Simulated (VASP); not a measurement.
# Initial- and final-state core-level shifts of BiMo16, part 3 of 3

Which atoms of BiMo16 bind their core electrons more tightly, and does the hole change the order?

VASP 6.6.1, plane waves and PAW; the level of theory is named at each step.

So far. Step 2 (Relaxation): The forces on the free atoms are under 0.05 eV/Å, while the fixed ones keep up to 0.71 eV/Å.

## (4) Core hole, atom Mo3

This step: final-state core hole with the electron kept at the Fermi level, PBE; plane waves and PAW (Mo_sv, Bi_d, Mo_sv) (VASP 6.6.1).

System of this step: BiMo16. The cell holds 17 atoms: 16 Mo and 1 Bi. Cell: a = 6.320 Å, b = 5.473 Å, c = 23.403 Å, α = 90.0°, β = 90.0°, γ = 54.7°. It derives from Mo. Adsorbate: added Bi, site longbridge, coverage in monolayers 0.25, cell 2x2, faces one. Vacuum lies along c.

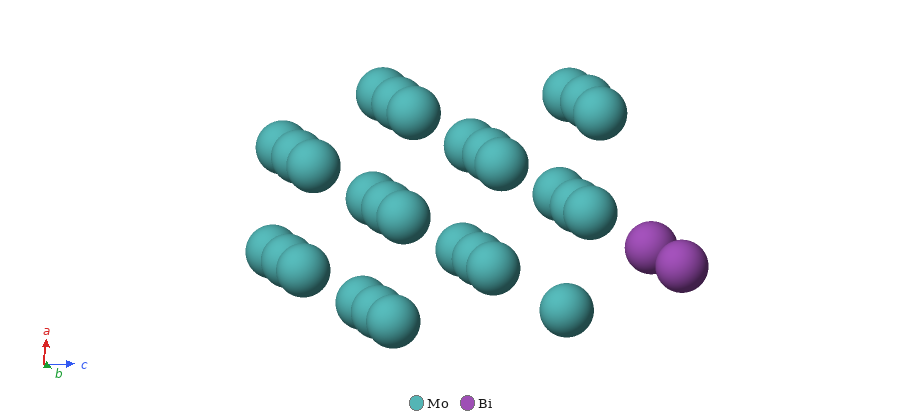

The cell of this step (molybdenum teal, bismuth purple). Some periodic images of atoms are drawn too.

A core electron of Mo3 (3d) is moved to the Fermi level; this atom comes first in POSCAR as a species of its own.

INCAR

```
SYSTEM = BiMo16
PREC = Normal
ENCUT = 330
EDIFF = 1E-05
NELM = 120
ISMEAR = 0
SIGMA = 0.1
LREAL = Auto
ALGO = Fast
GGA = PE
NBANDS = 148
LASPH = .TRUE.
LWAVE = .FALSE.
LCHARG = .FALSE.
KPAR = 2
NCORE = 4
ICORELEVEL = 2
CLNT = 1
CLN = 3
CLL = 2
CLZ = 1
ISIF = 0
```

POSCAR

```
BiMo16
1.0
    6.3200000000      0.0000000000      0.0000000000
    3.1600000000      4.4689148571      0.0000000000
    0.0000000000      0.0000000000     23.4033722856
Mo Bi Mo
1 1 15
Direct
    0.5118160206      0.0000000000      0.6032877459
    0.2502288765      0.0000000000      0.7005726583
    0.9884387005      0.0000000000      0.6032967666
    0.9995398447      0.5010666863      0.6053850420
    0.5006065310      0.4989333137      0.6053850420
    0.7500532107      0.4999555441      0.5121508794
    0.2500087548      0.5000444559      0.5121508794
    0.7500836115      0.0000000000      0.5092503000
    0.2499919848      0.0000000000      0.5111314902
    0.0000000000      0.0000000000      0.4159425110
    0.5000000000      0.0000000000      0.4159425110
    0.0000000000      0.5000000000      0.4159425110
    0.5000000000      0.5000000000      0.4159425110
    0.7500000000      0.5000000000      0.3204666370
    0.2500000000      0.5000000000      0.3204666370
    0.7500000000      0.0000000000      0.3204666370
    0.2500000000      0.0000000000      0.3204666370
```

KPOINTS

```
Automatic mesh
0
Gamma
5 5 1
0 0 0
```

PAW data sets: Mo_sv, Bi_d and Mo_sv (PBE family, release 64).

Started as:

```sh
$ mpirun -np 8 vasp_std
```

The log of the run:

```text
[banner, memory and clock lines left out]
running    8 mpi-ranks, on    1 nodes
 distrk:  each k-point on    4 cores,    2 groups
 distr:  one band on    4 cores,    1 groups

 POSCAR found type information on POSCAR MoBiMo
 POSCAR found :  3 types and      17 ions
 LDA part: xc-table for (Slater+PW92), standard interpolation
 POSCAR, INCAR and KPOINTS ok, starting setup
 FFT: planning ... GRIDC
 FFT: planning ... GRID_SOFT
 FFT: planning ... GRID
 WAVECAR not read
 entering main loop
       N       E                     dE             d eps       ncg     rms          rms(c)
DAV:   1     0.201758548212E+04    0.20176E+04   -0.12766E+05  3488   0.111E+03
DAV:   2    -0.322712318747E+03   -0.23403E+04   -0.22627E+04  2924   0.418E+02
DAV:   3    -0.433888368249E+03   -0.11118E+03   -0.10528E+03  3504   0.874E+01
DAV:   4    -0.439292023057E+03   -0.54037E+01   -0.52706E+01  3600   0.162E+01
DAV:   5    -0.439533075944E+03   -0.24105E+00   -0.23804E+00  3616   0.271E+00    0.793E+01
RMM:   6    -0.503857794530E+03   -0.64325E+02   -0.13897E+02  3664   0.216E+01    0.446E+01
RMM:   7    -0.648159260228E+03   -0.14430E+03   -0.34942E+02  3841   0.255E+01    0.627E+01
RMM:   8    -0.434935539940E+03    0.21322E+03   -0.45947E+01  3244   0.138E+01    0.236E+01
RMM:   9    -0.420170066895E+03    0.14765E+02   -0.39119E+01  3821   0.929E+00    0.207E+01
RMM:  10    -0.417876300385E+03    0.22938E+01   -0.61340E+00  3795   0.502E+00    0.194E+01
RMM:  11    -0.417365286260E+03    0.51101E+00   -0.24934E+00  4014   0.251E+00    0.146E+01
RMM:  12    -0.417555108576E+03   -0.18982E+00   -0.18068E+00  3675   0.283E+00    0.929E+00
RMM:  13    -0.417125174550E+03    0.42993E+00   -0.11867E+00  3695   0.216E+00    0.477E+00
RMM:  14    -0.416850696697E+03    0.27448E+00   -0.92255E-01  3864   0.177E+00    0.198E+00
RMM:  15    -0.416822299655E+03    0.28397E-01   -0.32596E-01  3774   0.984E-01    0.283E+00
RMM:  16    -0.416788538383E+03    0.33761E-01   -0.81517E-02  3429   0.638E-01    0.776E-01
RMM:  17    -0.416787472709E+03    0.10657E-02   -0.69797E-02  3583   0.537E-01    0.162E+00
RMM:  18    -0.416779679291E+03    0.77934E-02   -0.20214E-02  3585   0.315E-01    0.385E-01
RMM:  19    -0.416781497986E+03   -0.18187E-02   -0.22756E-02  3668   0.278E-01    0.727E-01
RMM:  20    -0.416779616516E+03    0.18815E-02   -0.42662E-03  3692   0.131E-01    0.161E-01
RMM:  21    -0.416779576041E+03    0.40475E-04   -0.32057E-03  3662   0.104E-01    0.192E-01
RMM:  22    -0.416779789920E+03   -0.21388E-03   -0.12057E-03  3706   0.490E-02    0.208E-01
RMM:  23    -0.416779707528E+03    0.82392E-04   -0.38959E-04  3159   0.385E-02    0.851E-02
RMM:  24    -0.416779786143E+03   -0.78614E-04   -0.27905E-04  2975   0.274E-02    0.183E-02
RMM:  25    -0.416779838973E+03   -0.52830E-04   -0.12948E-04  3123   0.157E-02    0.253E-02
RMM:  26    -0.416779913968E+03   -0.74996E-04   -0.38629E-05  2380   0.898E-03    0.222E-02
RMM:  27    -0.416780003947E+03   -0.89979E-04   -0.28203E-05  2328   0.815E-03    0.741E-03
RMM:  28    -0.416780068265E+03   -0.64318E-04   -0.15978E-05  2215   0.683E-03    0.424E-03
RMM:  29    -0.416780150889E+03   -0.82624E-04   -0.16000E-05  2268   0.778E-03    0.103E-02
RMM:  30    -0.416780185993E+03   -0.35104E-04   -0.58019E-06  1991   0.552E-03    0.777E-03
RMM:  31    -0.416780219149E+03   -0.33156E-04   -0.54146E-06  1966   0.563E-03    0.292E-03
RMM:  32    -0.416780236806E+03   -0.17658E-04   -0.45766E-06  1376   0.475E-03    0.255E-03
RMM:  33    -0.416780239834E+03   -0.30282E-05   -0.39945E-06  1302   0.481E-03
   1 F= -.41678024E+03 E0= -.41674194E+03  d E =-.766074E-01
```

Run time: 77 s. Hardware: 8 MPI ranks of AMD EPYC 7R43, shared host; peak memory 1.5 GiB.

From OUTCAR (step 4):

```text
The static configuration has the point symmetry C_1h.

 Found      9 irreducible k-points:

   NELECT =     240.0000    total number of electrons

 the core state eigenenergies are
   1-  1s -19857.5392  2s  -2835.7632  2p  -2539.3952  3s   -495.9530  3p   -398.6162
       3d   -241.9246
   2-  1s -90632.2320  2s -16274.9716  2p -13915.3352  3s  -3922.9339  3p  -3249.1630
       3d  -2574.0862  4s   -894.6779  4p   -674.0108  4d   -422.2498  4f   -145.0293
       5s   -150.1456  5p    -88.2413
   3-  1s -19813.4081  2s  -2793.5374  2p  -2496.5432  3s   -470.7426  3p   -373.4497
       3d   -215.2695
   4-  1s -19813.6416  2s  -2793.7467  2p  -2496.7555  3s   -470.9244  3p   -373.6314
       3d   -215.4521
   5-  1s -19813.6416  2s  -2793.7467  2p  -2496.7555  3s   -470.9244  3p   -373.6314
       3d   -215.4521
   6-  1s -19813.5428  2s  -2793.7143  2p  -2496.7162  3s   -470.9235  3p   -373.6307
       3d   -215.4525
   7-  1s -19813.5428  2s  -2793.7143  2p  -2496.7162  3s   -470.9235  3p   -373.6307
       3d   -215.4525
   8-  1s -19813.5993  2s  -2793.7803  2p  -2496.7813  3s   -470.9933  3p   -373.7005
       3d   -215.5226
   9-  1s -19813.6601  2s  -2793.8359  2p  -2496.8376  3s   -471.0385  3p   -373.7456
       3d   -215.5683
  10-  1s -19813.6058  2s  -2793.7765  2p  -2496.7786  3s   -470.9813  3p   -373.6884
       3d   -215.5106
  11-  1s -19813.6201  2s  -2793.7903  2p  -2496.7925  3s   -470.9937  3p   -373.7008
       3d   -215.5231
  12-  1s -19813.6354  2s  -2793.8043  2p  -2496.8067  3s   -471.0042  3p   -373.7113
       3d   -215.5338
  13-  1s -19813.6354  2s  -2793.8043  2p  -2496.8067  3s   -471.0042  3p   -373.7113
       3d   -215.5338
  14-  1s -19813.5602  2s  -2793.6509  2p  -2496.6611  3s   -470.8258  3p   -373.5329
       3d   -215.3528
  15-  1s -19813.5602  2s  -2793.6509  2p  -2496.6611  3s   -470.8258  3p   -373.5329
       3d   -215.3528
  16-  1s -19813.5793  2s  -2793.6706  2p  -2496.6808  3s   -470.8453  3p   -373.5523
       3d   -215.3724
  17-  1s -19813.5909  2s  -2793.6831  2p  -2496.6932  3s   -470.8575  3p   -373.5645
       3d   -215.3846

 E-fermi :   2.5311

 k-point     1 :       0.0000    0.0000    0.0000
  band No.  band energies     occupation
    ...
    110       1.5292      2.00000
    111       1.5751      2.00000
    112       2.2379      1.99997
    113       2.3239      1.99662
    114       2.3377      1.99376
    115       2.8564      0.00000
    116       2.8935      0.00000
    117       2.9584      0.00000
    118       3.2010      0.00000
    119       3.2082      0.00000
    ...

 k-point     2 :       0.2000    0.0000    0.0000
  band No.  band energies     occupation
    ...
    112       1.8375      2.00000
    113       1.9144      2.00000
    114       1.9683      2.00000
    115       2.3758      1.97198
    116       2.5179      1.14856
    117       2.6967      0.01923
    118       2.8100      0.00008
    119       2.8967      0.00000
    120       2.9935      0.00000
    121       3.1673      0.00000
    ...

 POSITION                                       TOTAL-FORCE (eV/Angst)
 -----------------------------------------------------------------------------------
      3.23468      0.00000     14.11897        -0.065389      0.000000     -0.350301
      1.58145      0.00000     16.39576         0.187510      0.000000     -0.190041
      6.24693      0.00000     14.11918         0.083382      0.000000     -0.167555
      7.90046      2.23922     14.16805        -0.157774      0.162840      0.250381
      4.74046      2.22969     14.16805        -0.157774     -0.162840      0.250381
      6.32020      2.23426     11.98606         0.009952      0.055937      0.167324
      3.16020      2.23466     11.98606         0.009952     -0.055937      0.167324
      4.74053      0.00000     11.91817         0.106634      0.000000      0.072152
      1.57995      0.00000     11.96220        -0.046691      0.000000      0.202556
      0.00000      0.00000      9.73446        -0.007012      0.000000     -0.537348
      3.16000      0.00000      9.73446        -0.000064      0.000000     -0.495149
      1.58000      2.23446      9.73446         0.033022     -0.044925     -0.718080
      4.74000      2.23446      9.73446         0.033022      0.044925     -0.718080
      6.32000      2.23446      7.50000        -0.007221      0.005680      0.639343
      3.16000      2.23446      7.50000        -0.007221     -0.005680      0.639343
      4.74000      0.00000      7.50000        -0.030739      0.000000      0.450768
      1.58000      0.00000      7.50000         0.016411      0.000000      0.336984
 -----------------------------------------------------------------------------------
    total drift:                                0.001205      0.000051     -0.000261

  FREE ENERGIE OF THE ION-ELECTRON SYSTEM (eV)
  ---------------------------------------------------
  free  energy   TOTEN  =      -416.7802398344 eV

  energy  without entropy=     -416.7036324422  energy(sigma->0) =     -416.74193614

[... 7 parts as in an earlier step ...]

[... 5 further parts left out ...]
```

Numbers from this step:

```
free energy (TOTEN)     : -416.7802 eV
energy at zero smearing : -416.7419 eV
Fermi energy            : 2.531 eV
```

This is the reference for holes on Mo.

## (5) Core hole, atom Mo4

The same hole on the next atom.

INCAR is that of step 4.

Changes to POSCAR since step 4:

```diff
@@ -8,6 +8,6 @@
 Direct
-    0.5118160206      0.0000000000      0.6032877459
+    0.9995398447      0.5010666863      0.6053850420
     0.2502288765      0.0000000000      0.7005726583
     0.9884387005      0.0000000000      0.6032967666
-    0.9995398447      0.5010666863      0.6053850420
+    0.5118160206      0.0000000000      0.6032877459
     0.5006065310      0.4989333137      0.6053850420
```

KPOINTS is that of step 4.

Started as:

```sh
$ mpirun -np 8 vasp_std
```

The log of the run:

```text
[... set-up lines as in an earlier step ...]
 entering main loop
       N       E                     dE             d eps       ncg     rms          rms(c)
DAV:   1     0.202933775909E+04    0.20293E+04   -0.12739E+05  5024   0.111E+03
DAV:   2    -0.322117306950E+03   -0.23515E+04   -0.22741E+04  4236   0.419E+02
DAV:   3    -0.433732194535E+03   -0.11161E+03   -0.10570E+03  5024   0.877E+01
DAV:   4    -0.438995283442E+03   -0.52631E+01   -0.51312E+01  5256   0.161E+01
[...]
RMM:  23    -0.416754132161E+03   -0.39190E-04   -0.19891E-04  4557   0.220E-02    0.783E-02
RMM:  24    -0.416754167400E+03   -0.35239E-04   -0.29548E-04  4721   0.331E-02    0.402E-02
RMM:  25    -0.416754174772E+03   -0.73727E-05   -0.54739E-05  3760   0.122E-02
   1 F= -.41675417E+03 E0= -.41671564E+03  d E =-.770712E-01
```

Run time: 91 s. Hardware: 8 MPI ranks; peak memory 1.6 GiB; 12 min of CPU time.

From OUTCAR (step 5):

```text
 POSITION                                       TOTAL-FORCE (eV/Angst)
 -----------------------------------------------------------------------------------
      7.90046      2.23922     14.16805        -0.000329      0.151011     -0.230927
      1.58145      0.00000     16.39576        -0.001823      0.168724     -0.088764
      6.24693      0.00000     14.11918        -0.161476     -0.097979     -0.052490
      3.23468      0.00000     14.11897         0.160789     -0.098554     -0.054627
      4.74046      2.22969     14.16805        -0.000255     -0.086686      0.046805
      6.32020      2.23426     11.98606        -0.034737     -0.017459      0.207922
      3.16020      2.23466     11.98606         0.036110     -0.024852      0.208107
      4.74053      0.00000     11.91817        -0.005691     -0.023304      0.150765
      1.57995      0.00000     11.96220         0.005526      0.036966      0.268533
      0.00000      0.00000      9.73446         0.001545     -0.003079     -0.439931
      3.16000      0.00000      9.73446        -0.000506     -0.003032     -0.438179
      1.58000      2.23446      9.73446         0.000548     -0.071773     -0.771228
      4.74000      2.23446      9.73446         0.000473      0.082442     -0.856702
      6.32000      2.23446      7.50000         0.025727     -0.001958      0.699629
[...]
-----------------------------------------------------------------------------------
    total drift:                                0.000023      0.000694     -0.003805

  FREE ENERGIE OF THE ION-ELECTRON SYSTEM (eV)
  ---------------------------------------------------
  free  energy   TOTEN  =      -416.7541747724 eV

  energy  without entropy=     -416.6771035573  energy(sigma->0) =     -416.71563916

[... 1 part as in an earlier step ...]

[... 2 further parts left out ...]
[key lines of the parts left out:]
E-fermi :   2.5232
```

Against the hole on Mo3 the energy differs by +0.03 eV.

## (6) Core hole, atom Mo10

The same hole on the next atom.

INCAR is that of step 5.

Changes to POSCAR since step 5:

```diff
@@ -8,3 +8,3 @@
 Direct
-    0.9995398447      0.5010666863      0.6053850420
+    0.0000000000      0.0000000000      0.4159425110
     0.2502288765      0.0000000000      0.7005726583
@@ -12,2 +12,3 @@
     0.5118160206      0.0000000000      0.6032877459
+    0.9995398447      0.5010666863      0.6053850420
     0.5006065310      0.4989333137      0.6053850420
@@ -17,3 +18,2 @@
     0.2499919848      0.0000000000      0.5111314902
-    0.0000000000      0.0000000000      0.4159425110
     0.5000000000      0.0000000000      0.4159425110
```

KPOINTS is that of step 5.

Started as:

```sh
$ mpirun -np 8 vasp_std
```

The log of the run:

```text
[... set-up lines as in an earlier step ...]
 entering main loop
       N       E                     dE             d eps       ncg     rms          rms(c)
DAV:   1     0.203112319748E+04    0.20311E+04   -0.12747E+05  3464   0.111E+03
DAV:   2    -0.321514553340E+03   -0.23526E+04   -0.22743E+04  2916   0.419E+02
DAV:   3    -0.433761291997E+03   -0.11225E+03   -0.10642E+03  3496   0.878E+01
DAV:   4    -0.439159828068E+03   -0.53985E+01   -0.52409E+01  3656   0.160E+01
[...]
RMM:  31    -0.416442965032E+03   -0.22944E-04   -0.57365E-06  1717   0.575E-03    0.547E-03
RMM:  32    -0.416442976356E+03   -0.11324E-04   -0.40354E-06  1309   0.482E-03    0.319E-03
RMM:  33    -0.416442984045E+03   -0.76888E-05   -0.36365E-06  1290   0.452E-03
   1 F= -.41644298E+03 E0= -.41640135E+03  d E =-.832590E-01
```

Elapsed: 75 s, on 8 MPI ranks; peak memory 1.5 GiB.

Parts of OUTCAR (step 6):

```text
 POSITION                                       TOTAL-FORCE (eV/Angst)
 -----------------------------------------------------------------------------------
      0.00000      0.00000      9.73446        -0.002860      0.000000     -0.277833
      1.58145      0.00000     16.39576         0.010756      0.000000     -0.013106
      6.24693      0.00000     14.11918         0.051896      0.000000     -0.165439
      3.23468      0.00000     14.11897         0.011840      0.000000     -0.097022
      7.90046      2.23922     14.16805        -0.018963      0.056581      0.163744
      4.74046      2.22969     14.16805        -0.018963     -0.056581      0.163744
      6.32020      2.23426     11.98606         0.001296     -0.004391     -0.135633
      3.16020      2.23466     11.98606         0.001296      0.004391     -0.135633
      4.74053      0.00000     11.91817        -0.065811      0.000000      0.036223
      1.57995      0.00000     11.96220         0.034327      0.000000      0.181224
      3.16000      0.00000      9.73446         0.007689      0.000000     -0.522419
      1.58000      2.23446      9.73446         0.004162     -0.081466     -0.737042
      4.74000      2.23446      9.73446         0.004162      0.081466     -0.737042
      6.32000      2.23446      7.50000        -0.011259      0.095773      0.761465
[...]
-----------------------------------------------------------------------------------
    total drift:                                0.000025      0.000008      0.000023

  FREE ENERGIE OF THE ION-ELECTRON SYSTEM (eV)
  ---------------------------------------------------
  free  energy   TOTEN  =      -416.4429840447 eV

  energy  without entropy=     -416.3597250415  energy(sigma->0) =     -416.40135454

[... 2 parts as in an earlier step ...]

[... 1 further part left out ...]
[key lines of the parts left out:]
E-fermi :   2.5277
```

Against the hole on Mo3 the energy differs by +0.34 eV.

## (7) Summary

This step: core-level shifts, PBE; plane waves and PAW (VASP 6.6.1).

No new run; the numbers come from the runs before.

A positive shift is a higher binding energy. Cost is wall time times ranks on a shared host. Core-level shifts:

```
atom   region  shell  Kohn-Sham level below the Fermi level (eV)  initial-state shift (eV)  final-state shift (eV)  shifts are from  cost (core minutes)
 Mo3  layer 1     3d                                       217.8                         0                       0              Mo3                10.27
 Mo4  layer 1     3d                                       217.9                    0.0575                  0.0263              Mo3                12.13
Mo10  layer 3     3d                                       218.1                    0.2401                  0.3406              Mo3                   10
```

## (8) Summary of results

| Quantity | Value |
| --- | --- |
| Mo4 3d (layer 1), from Mo3 | initial state +0.06 eV, final state +0.03 eV |
| Mo10 3d (layer 3), from Mo3 | initial state +0.24 eV, final state +0.34 eV |

Against Mo3, Mo4 is shifted by +0.06 eV in the initial state and by +0.03 eV with the hole; against Mo3, Mo10 is shifted by +0.24 eV in the initial state and by +0.34 eV with the hole (energies extrapolated to zero smearing). Only these atoms were given a hole, so other sites aren't ranked. The difference of the two pictures holds the screening of the hole, but also the cell's limits: holes repeat 5.5 Å apart, and the electron from the core stays in the cell. Cell size, mesh and smearing weren't varied between the hole runs, and no dipole correction was applied to the slab. On their mesh the free atoms carry forces of up to 0.17 eV/Å, since the relaxation used another. The other core electrons are frozen, spin-orbit splitting and multiplets are absent, and only shifts between atoms of one element are meaningful. Not tabulated here, as repeats of values shown or as unfit to read for their mesh, reference level or band range: core levels (core hole).

[Lines on the potential files, build, host, timing and source positions are cut from VASP's logs without a mark.]

[Logs are printed without paths, hosts, clocks, repeated set-up lines and the standing remarks that a program may print on its own settings, such as how far it seeks lower states.]

[Hosts, paths, dates, database ids (printed as entryN), source tags and the programs' standing remarks are cut or masked in the printed files.]
